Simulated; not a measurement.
# Band gap in an electric field: 1T-CdCl₂ bilayer, AA

Runs of 1T-CdCl₂ bilayer, AA, by PBE; each point is a run of its own.

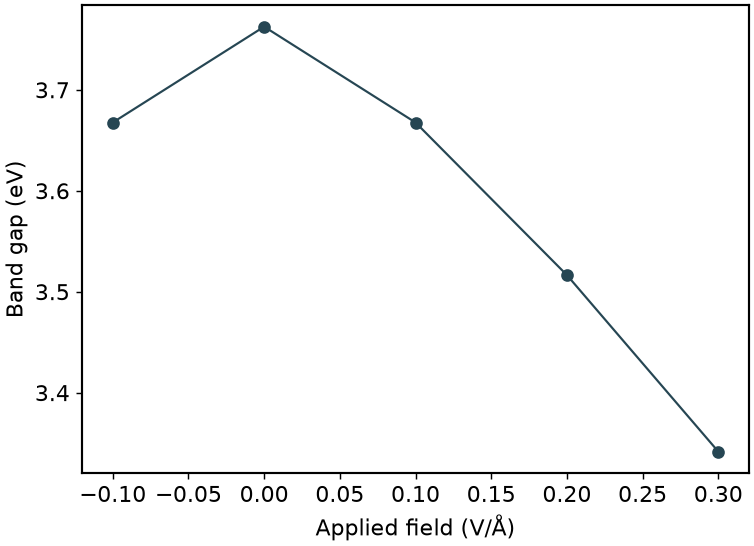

Without a field the gap is 3.76 eV; at 0.3 V/Å it is 3.34 eV.

Values given without a source come from calculations.

Wall times in the study that this comes from, which may hold more runs than are used here (PBE-D3(BJ), CdCl2, 6 atoms, k-mesh 12×12×1, cutoff 420 eV), all on 2 threads of Intel Xeon at 2.50GHz (Skylake/Cascade Lake), shared host:

| run | runs | wall time |
| --- | --- | --- |
| SCF, bands and DOS | 1 | 50 s |
| SCF and bands | 4 | 54 to 57 s each |
